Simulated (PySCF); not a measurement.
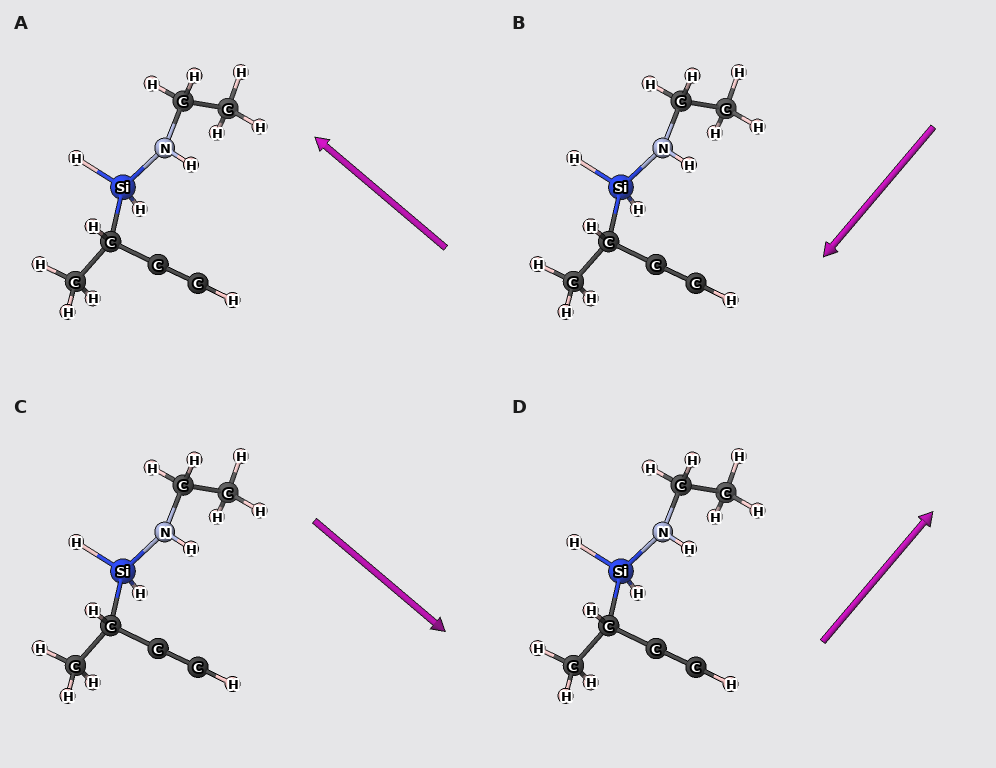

The same molecule four times, each with an arrow. The computed structure is the end point of a GFN2-xTB optimisation. No frequency run is at hand to confirm it as a minimum. Method: PBE0/pcSseg-1, gas phase (PySCF 2.14.0).

> Which arrow points along the dipole moment, from the negative to the positive end?

D. The dipole moment is 0.61 D.

The geometry is semi-empirical. Around Si such bond lengths and angles can be off by a tenth of an ångström or more and by several degrees, and values that hang on the shape move with them.

The PBE0/pcSseg-1 NMR shielding run behind this (21 atoms in its input) took 84 s of wall time on one thread of Arm Neoverse N1, with a peak memory of 1 GiB. The host was shared with other jobs.
